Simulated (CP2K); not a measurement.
# CH3NO (formamide): HF/3-21G

Aim: the energy change on altering one bond length of CH3NO (formamide) at HF/3-21G, from 2 runs. 

The calculation is run with CP2K 2026.2.

3 further runs of the same task are left out: 3 that didn't finish.

### 1 The molecule

CH3NO has 6 atoms, charge 0, and is taken as a singlet. SMILES: `NC=O`. The shape is that of a PBE0-D4/def2-TZVP optimisation. This is one conformer, not always the lowest.

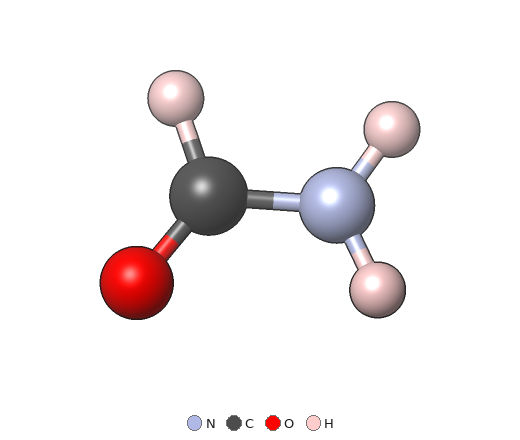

The structure, seen from a chosen angle (nitrogen light blue, carbon dark grey, oxygen red, hydrogen pink).

### 2 A single-point energy at HF/3-21G

molecule.xyz reads:

```xyz
6

N      0.135720    -0.591040    -0.333010
C     -0.134250     0.561630     0.317700
O     -1.227890     0.902670     0.694540
H     -0.614220    -1.231790    -0.531520
H      1.068760    -0.819560    -0.622490
H      0.771890     1.178090     0.474790
```

mol.inp reads:

```
&GLOBAL
  PROJECT_NAME mol
  RUN_TYPE ENERGY
  PRINT_LEVEL MEDIUM
&END GLOBAL

&FORCE_EVAL
  METHOD Quickstep
  &DFT
    BASIS_SET_FILE_NAME ./3_21g.basis
    POTENTIAL_FILE_NAME POTENTIAL
    # Quickstep
    &QS
      METHOD GAPW
      EPS_DEFAULT 1.0E-10
    &END QS
    &MGRID
      CUTOFF 280
      REL_CUTOFF 50
      NGRIDS 4
    &END MGRID
    &POISSON
      PERIODIC NONE
      POISSON_SOLVER MULTIPOLE
    &END POISSON
    # SCF settings
    &SCF
      SCF_GUESS ATOMIC
      EPS_SCF 1.0E-06
      MAX_SCF 40
      &OT
        MINIMIZER DIIS
        PRECONDITIONER FULL_ALL
      &END OT
      &OUTER_SCF
        EPS_SCF 1.0E-06
        MAX_SCF 8
      &END OUTER_SCF
    &END SCF
    # functional
    &XC
      &XC_FUNCTIONAL NONE
      &END XC_FUNCTIONAL
      # exact exchange
      &HF
        FRACTION 1
        &SCREENING
          EPS_SCHWARZ 1.0E-10
        &END SCREENING
        &MEMORY
          MAX_MEMORY 1050
        &END MEMORY
      &END HF
    &END XC
    # extra output
    &PRINT
      &MOMENTS
        PERIODIC F
        REFERENCE COM
        MAX_MOMENT 1
      &END MOMENTS
      &MO_CUBES
        NLUMO 1
        NHOMO -1
        WRITE_CUBE F
      &END MO_CUBES
      &LOWDIN ON
      &END LOWDIN
      &HIRSHFELD OFF
      &END HIRSHFELD
      &MO_MOLDEN ON
        NDIGITS 8
        NLUMO 1
      &END MO_MOLDEN
    &END PRINT
  &END DFT
  # atoms, cell and kinds
  &SUBSYS
    &CELL
      ABC 9.3 9.4 8.3
      PERIODIC NONE
    &END CELL
    &TOPOLOGY
      COORD_FILE_NAME molecule.xyz
      COORD_FILE_FORMAT XYZ
      &CENTER_COORDINATES
      &END CENTER_COORDINATES
    &END TOPOLOGY
    &KIND N
      BASIS_SET 3-21G
      POTENTIAL ALL
      LEBEDEV_GRID 194
      RADIAL_GRID 100
    &END KIND
    &KIND C
      BASIS_SET 3-21G
      POTENTIAL ALL
      LEBEDEV_GRID 194
      RADIAL_GRID 100
    &END KIND
    &KIND O
      BASIS_SET 3-21G
      POTENTIAL ALL
      LEBEDEV_GRID 194
      RADIAL_GRID 100
    &END KIND
    &KIND H
      BASIS_SET 3-21G
      POTENTIAL ALL
      LEBEDEV_GRID 194
      RADIAL_GRID 100
    &END KIND
  &END SUBSYS
&END FORCE_EVAL
```

Started as:

```console
OMP_NUM_THREADS=1 cp2k.psmp -i mol.inp > mol.out 2>&1
```

What it wrote, cut to the lines that bear on the results:

```text
CP2K| version string:                                       CP2K version 2026.2
[...]
 GLOBAL| Method name                                                        CP2K
[...]
 GLOBAL| Run type                                                         ENERGY
[...]
 DFT| Spin restricted Kohn-Sham (RKS) calculation                            RKS
 DFT| Multiplicity                                                             1
[...]
 DFT| Charge                                                                   0
[...]
 QS| Method:                                                                GAPW
[...]
 QS| Density cutoff [a.u.]:                                                140.0
[...]
 QS| Relative density cutoff [a.u.]:                                        25.0
[...]
                             - Atoms:                                          6
[...]
                             - Spherical basis functions:                     33
[...]
 Number of electrons:                                                         24
[...]
     1 OT DIIS     0.15E+00    0.5     0.33558080      -161.4135359718 -1.61E+02
[...]
    40 OT DIIS     0.15E+00    0.2     0.00000094      -167.9852266900 -3.99E-10
  *** SCF run converged in    40 steps ***
[...]
  Overlap energy of the core charge distribution:               0.00000344191300
  Self energy of the core charge distribution:               -154.05386546671252
  Core Hamiltonian energy:                                    -18.88238758793321
  Hartree energy:                                              49.44765036409284
  Exchange-correlation energy:                                  0.00000000000000
  Hartree-Fock Exchange energy:                               -21.05180240778412
[...]
                     Mulliken Population Analysis
 #  Atom  Element  Kind  Atomic population                           Net charge
       1     N        1          7.921107                             -0.921107
       2     C        2          5.373994                              0.626006
       3     O        3          8.606686                             -0.606686
       4     H        4          0.636014                              0.363986
       5     H        4          0.645472                              0.354528
       6     H        4          0.816726                              0.183274
 # Total charge                             24.000000                  0.000000
[...]
  Dipole moment [Debye]
    X=  0.3142982E+01 Y= -0.2024718E+01 Z= -0.1632491E+01  Total=      4.0795643
[...]
 HOMO - LUMO gap [eV] :   16.825215
 ENERGY| Total FORCE_EVAL ( QS ) energy [hartree]           -167.985226689978106
[...]
```

Wall time 7.8 s (1 thread of Arm Neoverse V2, shared host); peak memory 0.42 GiB.

### 3 The distorted shape, same level

calc.inp reads:

```
&GLOBAL
   PROJECT calc
   RUN_TYPE ENERGY
   PRINT_LEVEL MEDIUM
&END

&FORCE_EVAL
   METHOD QUICKSTEP
   &DFT
      BASIS_SET_FILE_NAME ./3_21g.basis
      POTENTIAL_FILE_NAME POTENTIAL
      # Quickstep
      &QS
         METHOD GAPW
         EPS_DEFAULT 1.0E-10
      &END
      # plane-wave cutoff in Ry
      &MGRID
         CUTOFF 280
         REL_CUTOFF 50
         NGRIDS 4
      &END
      &POISSON
         PERIODIC NONE
         POISSON_SOLVER MULTIPOLE
      &END
      # SCF settings
      &SCF
         SCF_GUESS ATOMIC
         EPS_SCF 1.0E-07
         MAX_SCF 150
         ADDED_MOS 3
         &DIAGONALIZATION
            ALGORITHM STANDARD
         &END
         &MIXING
            METHOD DIRECT_P_MIXING
            ALPHA 0.4
         &END
      &END
      # functional
      &XC
         &XC_FUNCTIONAL NONE
         &END
         &HF
            FRACTION 1
            &SCREENING
               EPS_SCHWARZ 1.0E-10
            &END
            &MEMORY
               MAX_MEMORY 1050
            &END
         &END
      &END
      &PRINT
         &MOMENTS
            PERIODIC F
            REFERENCE COM
            MAX_MOMENT 1
         &END
         &MO ON
            ENERGIES T
            OCCUPATION_NUMBERS T
            NDIGITS 6
            &EACH
               QS_SCF 0
            &END
            ADD_LAST NUMERIC
         &END
         &LOWDIN ON
         &END
         &HIRSHFELD OFF
         &END
      &END
   &END
   # atoms, cell and kinds
   &SUBSYS
      # vacuum box
      &CELL
         ABC 9.6 10.2 8.5
         PERIODIC NONE
      &END
      &COORD
         N      1.035668     0.177877    -0.094793
         C      0.765698     1.330547     0.555917
         O     -0.327942     1.671587     0.932757
         H     -0.614220    -1.231790    -0.531520
         H      1.968708    -0.050643    -0.384273
         H      1.671838     1.947007     0.713007
      &END
      &TOPOLOGY
         &CENTER_COORDINATES
         &END
      &END
      &KIND N
         BASIS_SET 3-21G
         POTENTIAL ALL
         LEBEDEV_GRID 194
         RADIAL_GRID 100
      &END
      &KIND C
         BASIS_SET 3-21G
         POTENTIAL ALL
         LEBEDEV_GRID 194
         RADIAL_GRID 100
      &END
      &KIND O
         BASIS_SET 3-21G
         POTENTIAL ALL
         LEBEDEV_GRID 194
         RADIAL_GRID 100
      &END
      &KIND H
         BASIS_SET 3-21G
         POTENTIAL ALL
         LEBEDEV_GRID 194
         RADIAL_GRID 100
      &END
   &END
&END
```

Started as:

```console
OMP_NUM_THREADS=1 cp2k.psmp -i calc.inp > calc.out 2>&1
```

What it wrote, cut to the lines that bear on the results:

```text
CP2K| version string:                                       CP2K version 2026.2
[...]
 GLOBAL| Method name                                                        CP2K
[...]
 GLOBAL| Run type                                                         ENERGY
[...]
 DFT| Spin restricted Kohn-Sham (RKS) calculation                            RKS
 DFT| Multiplicity                                                             1
[...]
 DFT| Charge                                                                   0
[...]
 QS| Method:                                                                GAPW
[...]
 QS| Density cutoff [a.u.]:                                                140.0
[...]
 QS| Relative density cutoff [a.u.]:                                        25.0
[...]
                             - Atoms:                                          6
[...]
                             - Spherical basis functions:                     33
[...]
 Number of electrons:                                                         24
[...]
     1 P_Mix/Diag. 0.40E+00    0.5     0.82928701      -168.3610337771 -1.68E+02
[...]
    24 DIIS/Diag.  0.11E-06    0.2     0.00000007      -167.7275343995 -3.69E-13
  *** SCF run converged in    24 steps ***
[...]
  Overlap energy of the core charge distribution:               0.00000320696662
  Self energy of the core charge distribution:               -154.05386546671252
  Core Hamiltonian energy:                                    -19.36591825340462
  Hartree energy:                                              50.05024068802523
  Exchange-correlation energy:                                  0.00000000000000
  Hartree-Fock Exchange energy:                               -20.77442661793447
[...]
  Dipole moment [Debye]
    X=  0.2674746E+01 Y= -0.2336590E+01 Z= -0.1711340E+01  Total=      3.9424106
 ENERGY| Total FORCE_EVAL ( QS ) energy [hartree]           -167.727534399548432
[...]
```

Wall time 5.4 s (1 thread of Arm Neoverse V2, shared host); peak memory 0.47 GiB.

### 4 What came out

Level: HF/3-21G.

| quantity | value |
| --- | --- |
| first shape: total energy | -167.98523 Eh |
| first shape: dipole moment | 4.08 D |
| first shape: HOMO energy | -10.95 eV |
| first shape: LUMO energy | 5.87 eV |
| first shape: HOMO–LUMO gap | 16.83 eV |
| distorted shape: total energy | -167.72753 Eh |
| distorted shape: dipole moment | 3.94 D |
| distorted shape: HOMO energy | -10.49 eV |
| distorted shape: LUMO energy | -1.12 eV |
| distorted shape: HOMO–LUMO gap | 9.37 eV |
| energy change with the N1–H4 bond stretched from 1.006 to 2.214 Å | 7.012 eV |

**Reading.** One bond (distorted shape) is far stretched, which a spin-restricted single reference describes badly; a broken-symmetry solution may lie lower. With the N1–H4 bond stretched from 1.006 to 2.214 Å the energy rises by 7.01 eV (162 kcal/mol). The first shape isn't relaxed at this level, so the change isn't measured from a minimum. A restricted reference can't describe the breaking bond well at this length.
